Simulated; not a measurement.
# F on Mo(110): change of the work function

Wanted: Δφ(θ) for F/Mo(110), starting from the hollow site.

Program: an electronic-structure code. Level of theory: plane-wave DFT, PBE, built-in PAW. Results are calculated unless marked as measured.

## (1) The structure

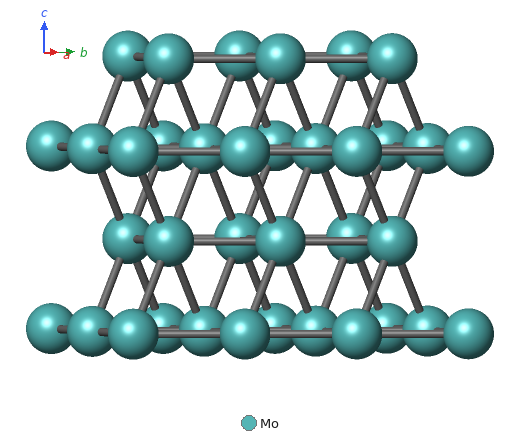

The starting structure, seen from the side, with the c axis up (molybdenum teal). 2×3×1 cells are drawn. Some periodic images of atoms are drawn too.

The cell holds 4 atoms: 4 Mo. Its edges and angles: a = 2.728 Å, b = 2.728 Å, c = 24.682 Å, α = 90.0°, β = 90.0°, γ = 70.5°. Vacuum lies along c.

## (2) The clean slab

The bare slab comes first, as the zero from which every change is counted. The two lowest layers are held at bulk places and the upper ones relax. The dipole correction removes the false field that a one-sided slab makes across the periodic vacuum, so each face gets a flat vacuum level of its own.

input.yaml

```yaml
crystal:
  lattice:
    - [2.2273863607, -1.575, 0.0]
    - [2.2273863607, 1.575, 0.0]
    - [0.0, 0.0, 24.6821590822]
  atoms:
    - { symbol: Mo, position: [0.0, 0.0, 0.3646358477] }
    - { symbol: Mo, position: [0.5, 0.5, 0.4548786159] }
    - { symbol: Mo, position: [0.0, 0.0, 0.5451213841] }
    - { symbol: Mo, position: [0.5, 0.5, 0.6353641523] }
kpoints:
  mp_grid: { grid: [12, 12, 1] }
hamiltonian:
  xc: pbe
scf:
  occupations: { method: fermi_dirac, width: 0.1 }
  convergence: { dr2_threshold: 1.0e-08 }
efield:
  axis: 3
  dipole_correction: true
  ramp_position: 0.97
  ramp_width: 0.06
relax:
  f_tol: 0.02
  max_steps: 60
  constraints: [{ sites: [0, 1] }]
output:
  write_potential: true
  write_density: true
  volumetric_format: npy
```

The run is started by

```
> dft run input.yaml --threads 4 --pin off --max-ram 6144MiB --backend cpu --events-out ev --progress --plain --runs-dir out
```

Numbers of over 12 decimals in the logs are rounded to 6 here.

Log:

```text
Engine: dft, x86_64-unknown-linux-gnu
Pseudopotentials: kind: paw
Pseudopotential: Mo, paw, valence charge 14, recommended cutoff 420 eV (normal), Mo.paw
Functional definition: PBE
  parameter kappa = 0.804
  parameter beta = 0.066725
  exchange = pbe_x(kappa = kappa, mu = beta*pi^2/3)
  correlation = pbe_c(beta = beta)
Crystal: 4 atoms, lattice volume = 173.177 Å³
Basis set: ecut = 420 eV, 3445 PW (Γ), exchange–correlation on 40×40×360 points (8 copies of the dense FFT grid, shifted against one another)
Bands: 34, of which v1, the nominal top of the filled ones, is band 28 counted from 1 (27 counted from 0)
Symmetry: 4 space group operations
k-points: 43 of 144
Non-local potential: Mo, projectors of the file, l = 0: 3, l = 1: 2, l = 2: 2, l = 3: 1
PAW form: soft (Blöchl's): semilocal exchange-correlation on the pseudo side does not see the compensation charge
PAW one-centre angular grid: Mo, 590 points (default); XC on 64 Gauss nodes
Initial density: superposition of atomic densities (neutral atoms: chi_scale 0, normalization atom), corrected by the library's trained network
Initial wavefunctions: pseudopotential atomic-orbital guess
Functional: x = pbe(κ = 0.804, μ = 0.219515), c = pbe(β = 0.066725)
SCF iter   1: F=—  HF=-19821.647128 eV  |F-HF|=—  |Δ(HF+E_count)|=         —  Δρ=3.78e-3  dr2=1.40e-1  ethr=1.77e-3  p=0.000 e·Å  D=7.50e-14 V/Å  ΔV_dip=-0.00 eV  dr2_dipole=1.17e-6  V_vac-E_F(+/−)=4.86/4.86 eV  ⟨swp⟩=8.9  Hψ=15645  notcnv=0  defer=5
efield: sawtooth ramp at fractional position 0.9700 (set: `efield.ramp_position`, or a place that a band, a saddle search or an elastic batch's reference lends), width 0.0600; the density the first Hamiltonian is built on has a dipole p = 0.000 e·Å; the dipole correction subtracts the counter field D = 7.50e-14 V/Å, which shifts the + side's vacuum level by -0.00 eV against the − side's; the planar-averaged density in the ramp window peaks in size at 1.4e-5 e/Å³
automatic band count: the SCF goes on with 40 bands, as 34 were too few: the levels above may hold too much charge
preconditioner: auto → LDOS  [metal: Δε(μ)=0.026 eV  Ē_g=5.170 eV  σ=0.100 eV  W_gap=0.07  n_scr=16 (ndim 8)  ℏωp=13.8 eV  f_vac=0.563  D(μ)=3.57/eV (n_scr^D=14)  β→1.0]
SCF iter   2: F=—  HF=-19821.643443 eV  |F-HF|=—  |Δ(HF+E_count)|=   3.68e-3  Δρ=1.93e-3  dr2=1.96e-2  ethr=2.50e-4  p=0.000 e·Å  D=4.93e-6 V/Å  ΔV_dip=-0.00 eV  dr2_dipole=1.04e-6  V_vac-E_F(+/−)=4.70/4.70 eV  ⟨swp⟩=2.1  Hψ=2763  notcnv=0  defer=21
SCF iter   3: F=—  HF=-19821.641430 eV  |F-HF|=—  |Δ(HF+E_count)|=   2.01e-3  Δρ=5.02e-4  dr2=1.45e-3  ethr=3.50e-5  p=0.000 e·Å  D=3.70e-6 V/Å  ΔV_dip=-0.00 eV  dr2_dipole=1.26e-7  V_vac-E_F(+/−)=4.72/4.72 eV  ⟨swp⟩=2.2  Hψ=2388  notcnv=0  defer=21
SCF iter   4: F=—  HF=-19821.641193 eV  |F-HF|=—  |Δ(HF+E_count)|=   2.36e-4  Δρ=1.36e-4  dr2=7.48e-5  ethr=2.60e-6  p=0.000 e·Å  D=1.73e-6 V/Å  ΔV_dip=-0.00 eV  dr2_dipole=3.26e-8  V_vac-E_F(+/−)=4.71/4.71 eV  ⟨swp⟩=3.0  Hψ=2598  notcnv=0  defer=21
SCF iter   5: F=—  HF=-19821.641220 eV  |F-HF|=—  |Δ(HF+E_count)|=   2.67e-5  Δρ=3.96e-5  dr2=6.14e-6  ethr=1.34e-7  p=0.000 e·Å  D=1.82e-7 V/Å  ΔV_dip=-0.00 eV  dr2_dipole=7.77e-10  V_vac-E_F(+/−)=4.70/4.70 eV  ⟨swp⟩=2.6  Hψ=2473  notcnv=0  defer=21
SCF iter   6: F=—  HF=-19821.641292 eV  |F-HF|=—  |Δ(HF+E_count)|=   7.22e-5  Δρ=1.55e-5  dr2=8.69e-7  ethr=1.10e-8  p=-0.000 e·Å  D=-1.05e-7 V/Å  ΔV_dip=0.00 eV  dr2_dipole=1.77e-12  V_vac-E_F(+/−)=4.70/4.70 eV  ⟨swp⟩=2.1  Hψ=2399  notcnv=0  defer=21
SCF iter   7: F=—  HF=-19821.641293 eV  |F-HF|=—  |Δ(HF+E_count)|=   4.78e-7  Δρ=4.02e-6  dr2=7.38e-8  ethr=1.55e-9  p=-0.000 e·Å  D=-1.31e-7 V/Å  ΔV_dip=0.00 eV  dr2_dipole=4.10e-11  V_vac-E_F(+/−)=4.69/4.69 eV  ⟨swp⟩=2.1  Hψ=2305  notcnv=0  defer=21
SCF iter   8: F=-19821.641293 eV  HF=-19821.641293 eV  |F-HF|=4.30e-9  |Δ(HF+E_count)|=   8.38e-8  Δρ=1.48e-6  dr2=6.64e-9  ethr=1.79e-11  p=-0.000 e·Å  D=-2.67e-8 V/Å  ΔV_dip=0.00 eV  dr2_dipole=1.31e-12  V_vac-E_F(+/−)=4.69/4.69 eV  ⟨swp⟩=10.7  Hψ=11449  notcnv=0
SCF 1 converged in 8 iterations: F = -19821.641293 eV  dr2 = 6.64e-9
  greatest PAW one-centre occupation: 0.998 electrons in one spin orbital (limit 2), on the Mo atom at site 3 (counted from 0), in its partial waves of l = 0
relax step   1: F+E_penalty+E_count = -19821.64129266 eV  Δ(F+E_penalty+E_count) = +0.000e0 eV  max|allowed force component| = 6.071e-1 eV/Å  Δτ_max = 0.0000 Å  (8 SCF iters, accepted)
Bands: 40, of which v1, the nominal top of the filled ones, is band 28 counted from 1 (27 counted from 0)
Initial density: handed on by an earlier stage of this run
Initial wavefunctions: those handed on with the density
iter 1 solved again at ethr=6.81e-4 eV; its pass at ethr=3.10e-3 eV (dr2=3.81e-1 eV) is discarded
SCF iter   1: F=—  HF=-19821.655302 eV  |F-HF|=—  |Δ(HF+E_count)|=         —  Δρ=9.01e-3  dr2=3.79e-1  ethr=6.81e-4  p=0.000 e·Å  D=7.09e-7 V/Å  ΔV_dip=-0.00 eV  dr2_dipole=2.16e-3  V_vac-E_F(+/−)=4.71/4.71 eV  ⟨swp⟩=1.6  Hψ=6582  notcnv=0  defer=26
efield: sawtooth ramp at fractional position 0.9700 (set: `efield.ramp_position`, or a place that a band, a saddle search or an elastic batch's reference lends), width 0.0600; the density the first Hamiltonian is built on has a dipole p = 0.000 e·Å; the dipole correction subtracts the counter field D = 7.09e-7 V/Å, which shifts the + side's vacuum level by -0.00 eV against the − side's; the planar-averaged density in the ramp window peaks in size at 3.6e-6 e/Å³
preconditioner: auto → LDOS  [metal: Δε(μ)=0.032 eV  Ē_g=5.280 eV  σ=0.100 eV  W_gap=0.08  n_scr=16 (ndim 8)  ℏωp=13.8 eV  f_vac=0.569  D(μ)=3.64/eV (n_scr^D=14)  β→1.0]
SCF iter   2: F=—  HF=-19821.637647 eV  |F-HF|=—  |Δ(HF+E_count)|=   1.77e-2  Δρ=4.01e-3  dr2=1.08e-1  ethr=6.78e-4  p=0.007 e·Å  D=7.44e-3 V/Å  ΔV_dip=-0.18 eV  dr2_dipole=1.22e-3  V_vac-E_F(+/−)=4.51/4.69 eV  ⟨swp⟩=2.3  Hψ=2710  notcnv=0  defer=26
SCF iter   3: F=—  HF=-19821.629265 eV  |F-HF|=—  |Δ(HF+E_count)|=   8.38e-3  Δρ=1.79e-3  dr2=1.82e-2  ethr=1.92e-4  p=0.006 e·Å  D=6.37e-3 V/Å  ΔV_dip=-0.16 eV  dr2_dipole=2.87e-4  V_vac-E_F(+/−)=4.55/4.71 eV  ⟨swp⟩=2.4  Hψ=3010  notcnv=0  defer=26
SCF iter   4: F=—  HF=-19821.625519 eV  |F-HF|=—  |Δ(HF+E_count)|=   3.75e-3  Δρ=4.20e-4  dr2=7.00e-4  ethr=3.26e-5  p=0.007 e·Å  D=7.29e-3 V/Å  ΔV_dip=-0.18 eV  dr2_dipole=1.75e-5  V_vac-E_F(+/−)=4.52/4.70 eV  ⟨swp⟩=3.0  Hψ=2790  notcnv=0  defer=26
[...]
SCF iter   2: F=—  HF=-19821.665867 eV  |F-HF|=—  |Δ(HF+E_count)|=   3.93e-3  Δρ=2.32e-3  dr2=4.41e-2  ethr=1.98e-4  p=0.006 e·Å  D=6.20e-3 V/Å  ΔV_dip=-0.15 eV  dr2_dipole=3.08e-3  V_vac-E_F(+/−)=4.55/4.71 eV  ⟨swp⟩=2.0  Hψ=2819  notcnv=0  defer=26
SCF iter   3: F=—  HF=-19821.662929 eV  |F-HF|=—  |Δ(HF+E_count)|=   2.94e-3  Δρ=8.29e-4  dr2=4.40e-3  ethr=7.87e-5  p=0.006 e·Å  D=6.03e-3 V/Å  ΔV_dip=-0.15 eV  dr2_dipole=6.38e-4  V_vac-E_F(+/−)=4.55/4.70 eV  ⟨swp⟩=2.0  Hψ=2289  notcnv=0  defer=26
SCF iter   4: F=—  HF=-19821.662282 eV  |F-HF|=—  |Δ(HF+E_count)|=   6.47e-4  Δρ=2.74e-4  dr2=4.17e-4  ethr=7.86e-6  p=0.005 e·Å  D=5.32e-3 V/Å  ΔV_dip=-0.13 eV  dr2_dipole=6.02e-5  V_vac-E_F(+/−)=4.57/4.70 eV  ⟨swp⟩=3.5  Hψ=3103  notcnv=0  defer=26
SCF iter   5: F=—  HF=-19821.662248 eV  |F-HF|=—  |Δ(HF+E_count)|=   3.36e-5  Δρ=7.82e-5  dr2=1.95e-5  ethr=7.44e-7  p=0.005 e·Å  D=5.03e-3 V/Å  ΔV_dip=-0.12 eV  dr2_dipole=1.52e-6  V_vac-E_F(+/−)=4.57/4.70 eV  ⟨swp⟩=2.5  Hψ=2528  notcnv=0  defer=26
SCF iter   6: F=—  HF=-19821.662251 eV  |F-HF|=—  |Δ(HF+E_count)|=   3.15e-6  Δρ=2.97e-5  dr2=1.83e-6  ethr=3.48e-8  p=0.005 e·Å  D=4.92e-3 V/Å  ΔV_dip=-0.12 eV  dr2_dipole=5.98e-9  V_vac-E_F(+/−)=4.57/4.70 eV  ⟨swp⟩=2.1  Hψ=2353  notcnv=0  defer=26
SCF iter   7: F=—  HF=-19821.662328 eV  |F-HF|=—  |Δ(HF+E_count)|=   7.66e-5  Δρ=1.27e-5  dr2=5.22e-7  ethr=3.28e-9  p=0.005 e·Å  D=4.84e-3 V/Å  ΔV_dip=-0.12 eV  dr2_dipole=2.77e-8  V_vac-E_F(+/−)=4.58/4.70 eV  ⟨swp⟩=2.2  Hψ=2457  notcnv=0  defer=26
SCF iter   8: F=—  HF=-19821.662328 eV  |F-HF|=—  |Δ(HF+E_count)|=   8.19e-8  Δρ=2.77e-6  dr2=3.19e-8  ethr=9.32e-10  p=0.005 e·Å  D=4.83e-3 V/Å  ΔV_dip=-0.12 eV  dr2_dipole=1.57e-9  V_vac-E_F(+/−)=4.58/4.70 eV  ⟨swp⟩=2.8  Hψ=3060  notcnv=0  defer=26
SCF iter   9: F=-19821.662328 eV  HF=-19821.662328 eV  |F-HF|=6.72e-9  |Δ(HF+E_count)|=   1.90e-8  Δρ=8.01e-7  dr2=1.26e-9  ethr=1.79e-11  p=0.005 e·Å  D=4.82e-3 V/Å  ΔV_dip=-0.12 eV  dr2_dipole=9.56e-14  V_vac-E_F(+/−)=4.58/4.70 eV  ⟨swp⟩=10.0  Hψ=11113  notcnv=0
SCF 3 converged in 9 iterations: F = -19821.662328 eV  dr2 = 1.26e-9
relax step   3: F+E_penalty+E_count = -19821.66232783 eV  Δ(F+E_penalty+E_count) = -2.104e-2 eV  max|allowed force component| = 1.718e-1 eV/Å  Δτ_max = 0.0695 Å  (9 SCF iters, accepted)
SCF iter   1: F=—  HF=-19821.663912 eV  |F-HF|=—  |Δ(HF+E_count)|=         —  Δρ=8.39e-4  dr2=3.50e-3  ethr=6.23e-5  p=0.005 e·Å  D=4.82e-3 V/Å  ΔV_dip=-0.12 eV  dr2_dipole=1.17e-4  V_vac-E_F(+/−)=4.57/4.69 eV  ⟨swp⟩=2.4  Hψ=3395  notcnv=0  defer=26
efield: sawtooth ramp at fractional position 0.9700 (set: `efield.ramp_position`, or a place that a band, a saddle search or an elastic batch's reference lends), width 0.0600; the density the first Hamiltonian is built on has a dipole p = 0.005 e·Å; the dipole correction subtracts the counter field D = 4.82e-3 V/Å, which shifts the + side's vacuum level by -0.12 eV against the − side's; the planar-averaged density in the ramp window peaks in size at 4.2e-6 e/Å³
preconditioner: auto → LDOS  [metal: Δε(μ)=0.010 eV  Ē_g=5.198 eV  σ=0.100 eV  W_gap=0.02  n_scr=16 (ndim 8)  ℏωp=13.8 eV  f_vac=0.567  D(μ)=3.47/eV (n_scr^D=14)  β→1.0]
SCF iter   2: F=—  HF=-19821.663776 eV  |F-HF|=—  |Δ(HF+E_count)|=   1.36e-4  Δρ=4.26e-4  dr2=1.37e-3  ethr=6.24e-6  p=0.004 e·Å  D=4.06e-3 V/Å  ΔV_dip=-0.10 eV  dr2_dipole=2.10e-5  V_vac-E_F(+/−)=4.60/4.70 eV  ⟨swp⟩=2.0  Hψ=2569  notcnv=0  defer=26
SCF iter   3: F=—  HF=-19821.663681 eV  |F-HF|=—  |Δ(HF+E_count)|=   9.52e-5  Δρ=1.70e-4  dr2=1.67e-4  ethr=2.44e-6  p=0.004 e·Å  D=4.18e-3 V/Å  ΔV_dip=-0.10 eV  dr2_dipole=3.14e-6  V_vac-E_F(+/−)=4.59/4.69 eV  ⟨swp⟩=2.0  Hψ=2242  notcnv=0  defer=26
SCF iter   4: F=—  HF=-19821.663647 eV  |F-HF|=—  |Δ(HF+E_count)|=   3.41e-5  Δρ=4.02e-5  dr2=5.53e-6  ethr=2.98e-7  p=0.004 e·Å  D=4.07e-3 V/Å  ΔV_dip=-0.10 eV  dr2_dipole=5.62e-7  V_vac-E_F(+/−)=4.60/4.70 eV  ⟨swp⟩=3.4  Hψ=3040  notcnv=0  defer=26
SCF iter   5: F=—  HF=-19821.663725 eV  |F-HF|=—  |Δ(HF+E_count)|=   7.80e-5  Δρ=1.23e-5  dr2=5.70e-7  ethr=9.88e-9  p=0.004 e·Å  D=3.99e-3 V/Å  ΔV_dip=-0.10 eV  dr2_dipole=4.18e-8  V_vac-E_F(+/−)=4.60/4.70 eV  ⟨swp⟩=2.7  Hψ=2634  notcnv=0  defer=26
SCF iter   6: F=—  HF=-19821.663725 eV  |F-HF|=—  |Δ(HF+E_count)|=   2.10e-7  Δρ=3.79e-6  dr2=5.80e-8  ethr=1.02e-9  p=0.004 e·Å  D=3.95e-3 V/Å  ΔV_dip=-0.10 eV  dr2_dipole=2.24e-9  V_vac-E_F(+/−)=4.60/4.70 eV  ⟨swp⟩=2.3  Hψ=2357  notcnv=0  defer=26
SCF iter   7: F=-19821.663725 eV  HF=-19821.663725 eV  |F-HF|=3.80e-9  |Δ(HF+E_count)|=   3.94e-8  Δρ=1.57e-6  dr2=8.57e-9  ethr=1.79e-11  p=0.004 e·Å  D=3.94e-3 V/Å  ΔV_dip=-0.10 eV  dr2_dipole=2.62e-10  V_vac-E_F(+/−)=4.60/4.70 eV  ⟨swp⟩=10.8  Hψ=11544  notcnv=0
SCF 4 converged in 7 iterations: F = -19821.663725 eV  dr2 = 8.57e-9
relax step   4: F+E_penalty+E_count = -19821.66372504 eV  Δ(F+E_penalty+E_count) = -1.397e-3 eV  max|allowed force component| = 6.160e-3 eV/Å  Δτ_max = 0.0105 Å  (7 SCF iters, accepted)
NSCF: frozen V_eff on 43 k-points
the band table was solved once a step of the walk had ended and its energy, with any forces and stress, was formed, with the checks that follow a solve (8316 applications of the Hamiltonian). They found nothing against the state; the energy, forces and stress were not computed again (output.eigenvalues in the input reference)
SCF converged after 7 iterations
Free energy (F): -19821.663725 eV
Harris-Foulkes:  -19821.663725 eV  (|F-HF|=3.80e-9)
Internal energy: -19821.546906 eV  (E = F + TS)
E sigma→0 (E₀):  -19821.605316 eV
Entropy (-TS):   -0.116819 eV (-29.205 meV/atom)
Fermi energy:    4.749028 eV
Dipole field:    D = 0.003959 V/Å  (p = 0.003789 e·Å, saw-weighted, corrected)
Work function:   Φ+ = 4.5981 eV   Φ− = 4.6959 eV
Levels:          The Fermi level and band energies are counted from a zero that moves with the ramp; work functions are not
--- Per-component energies (eV) ---
  E_band       = -1128.803094
  E_kinetic    = 1758.636076
  E_local      = -73076.344845  (includes V_loc(G=0)·N_el)
  E_nonlocal   = 573.008625
  E_hartree    = 35551.714926
  E_xc         = -730.509318
  E_vxc        = -911.323818  (∫ρ·V_xc dr)
  E_paw        = -12805.328642  (= ΣΔE_a)
  E_vpaw       = -576.218628  (= ΣTr[D̂ρ^β])
  E_aug_tail   = 0.000170  (compensation charges beyond the density's cutoff)
  E_efield     = 0.000008  (sawtooth field / dipole correction)
  E_vefield    = 0.002053  (∫n·V_field dr)
  E_ewald      = 28907.276095
  E_smearing   = -0.116819  (= −TS)
  E_closure    = -0.000000  (closes the sum)
  Σ components = -19821.663725   (vs F -19821.663725, Δ=0.00e0)
--- Forces (eV/Å), atoms counted from 1 ---
  atom   1  Mo     0.00000000     0.00000000     0.48968384
  atom   2  Mo     0.00000000    -0.00000000    -0.48732687
  atom   3  Mo     0.00000000    -0.00000000    -0.00616013
  atom   4  Mo     0.00000000     0.00000000     0.00374753
  max |Σ_I F_I| component: 5.56e-5 eV/Å
--- Band table (eV; the first three rows and the last of 43) ---
  k-point 0: bands = [... 24 lower, 3.2679, 3.3587, 3.5222, 3.7666, 4.8655, 5.1015, 5.8499, 5.9160, ... 8 higher]
  k-point 1: bands = [... 24 lower, 3.1262, 3.2374, 3.5562, 3.9741, 4.5550, 5.1890, 5.4643, 5.7715, ... 8 higher]
  k-point 2: bands = [... 24 lower, 2.9540, 3.0742, 3.7021, 3.9784, 4.4501, 4.6794, 5.6510, 5.7078, ... 8 higher]
  k-point 42: bands = [... 24 lower, 3.2412, 5.2680, 5.2859, 5.5507, 5.7353, 6.1980, 7.4154, 7.7054, ... 8 higher]
--- Relaxed structure (4 steps of the walk, 3 accepted, 0 SCFs on fresh bases) ---
  F+E_penalty+E_count = -19821.66372504 eV   max|allowed force component| = 6.160e-3 eV/Å
  atoms:
    - { symbol: Mo, position: [0.0, 0.0, 0.364636] }
    - { symbol: Mo, position: [0.500000, 0.500000, 0.454879] }
    - { symbol: Mo, position: [-3.918101156786695e-19, 3.918101156786695e-19, 0.546022] }
    - { symbol: Mo, position: [0.500000, 0.500000, 0.632974] }
```

Wall time 25 s (4 threads of AMD EPYC 7R43, shared host); peak memory 0.65 GiB.

The steps of the relaxation:

```tsv
step	energy less that of the first step (eV)	largest force component (eV/Å)
1	0.0000	0.6071
2	0.0156	0.8030
3	-0.0210	0.1718
4	-0.0224	0.0062
```

Relaxation step 2 was tried and not accepted.

The run keeps the 4 symmetry operations that it works with, so distortions that break them were not tested.

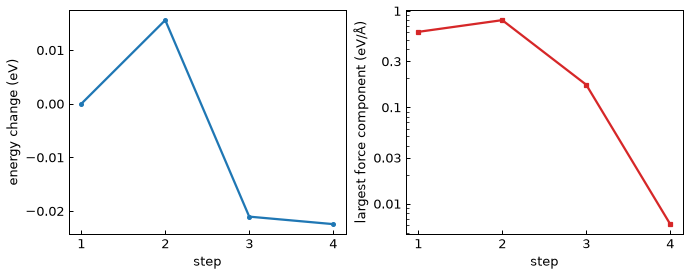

Energy and largest force along the relaxation.

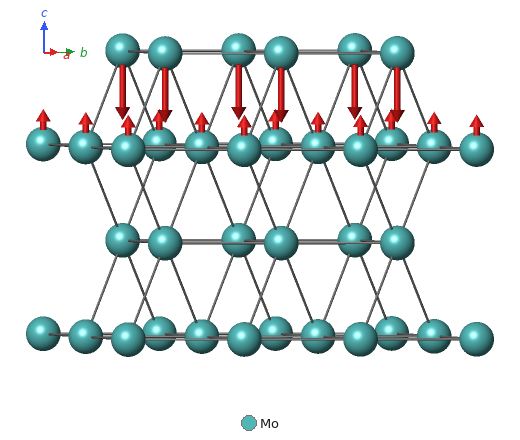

Displacements in the relaxation, exaggerated; the longest in the cell stands for 0.06 Å. 2×3×1 cells are drawn. Some periodic images of atoms are drawn too.

The atoms that moved most (Å):

```tsv
atom	dx	dy	dz	length
Mo4	0.000	0.000	-0.059	0.059
Mo3	0.000	0.000	0.022	0.022
```

Final coordinates:

```cif
data_structure
_symmetry_space_group_name_H-M 'P 1'
_symmetry_Int_Tables_number 1
_cell_length_a 2.7280
_cell_length_b 2.7280
_cell_length_c 24.6822
_cell_angle_alpha 90.000
_cell_angle_beta 90.000
_cell_angle_gamma 70.529
_cell_volume 173.18
loop_
_atom_site_label
_atom_site_type_symbol
_atom_site_fract_x
_atom_site_fract_y
_atom_site_fract_z
_atom_site_occupancy
Mo1 Mo 0.00000 0.00000 0.36464 1
Mo2 Mo 0.50000 0.50000 0.45488 1
Mo3 Mo 0.00000 0.00000 0.54602 1
Mo4 Mo 0.50000 0.50000 0.63297 1
```

Numbers from this step:

- energy at zero smearing: -19821.6053 eV
- work function, upper face: 4.598 eV
- work function, lower face: 4.696 eV
- dipole along the normal: 0.003789 e·Å
- step between the vacuum levels: -0.09772 eV

Running mean over 2.227 Å of the planar mean; the ramp of the sawtooth is left out. The electron's electrostatic potential energy less the Fermi level by z:

```tsv
z (Å)	electron's electrostatic potential energy less the Fermi level (eV)
4	4.69
5	4.68
6	4.55
7	3.21
8	-5.98
9	-12.4
10	-12.7
11	-12.9
12	-12.7
13	-12.8
14	-13.4
15	-13.3
16	-11.5
17	-1.49
18	3.99
19	4.54
20	4.59
21	4.60
```

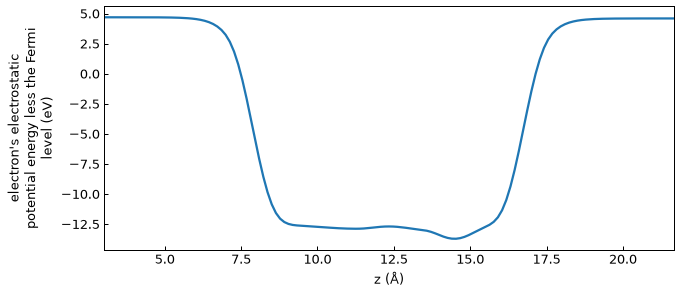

Electron's electrostatic potential energy less the Fermi level against z.

The relaxation took 4 steps and lowered the energy by 0.022 eV; the largest force on the free atoms ends at 0.0062 eV/Å.

The work function of the upper face is 4.60 eV.

(Part 1 of 3 ends here.)

[Logs are printed without paths, hosts, clocks, repeated set-up lines and the standing remarks that a program may print on its own settings, such as how far it seeks lower states.]

[Hosts, paths, dates, database ids (printed as entryN), source tags and the programs' standing remarks are cut or masked in the printed files.]

[Maps of the electrostatic potential energy from the program leave out the sawtooth potential of an applied field or a dipole correction, so their vacuum need not be flat; planar profiles and work functions include it.]
